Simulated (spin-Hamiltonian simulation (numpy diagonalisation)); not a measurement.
# EPR of Nb⁴⁺ as the crystal turns

Each point is a computed resonance of Nb⁴⁺ at 94 GHz for one direction of the field in the zx plane. Spin S = 1/2; g⊥ = 1.9630 and g∥ = 1.9397; A⊥(⁹³Nb) = −403 MHz and A∥(⁹³Nb) = −627 MHz.

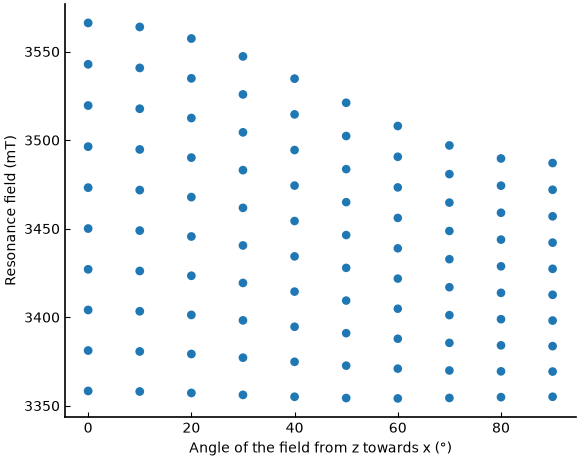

The ⁹³Nb nucleus, with spin 9/2, splits the resonance into ten. With the field along z the lines run from 3358.3 to 3566.2 mT, so |A| = g μ_B ΔB/h = 627 MHz for a mean step of 23.10 mT. With the field along x the lines run from 3355.1 to 3487.1 mT, so |A| = g μ_B ΔB/h = 403 MHz for a mean step of 14.67 mT.
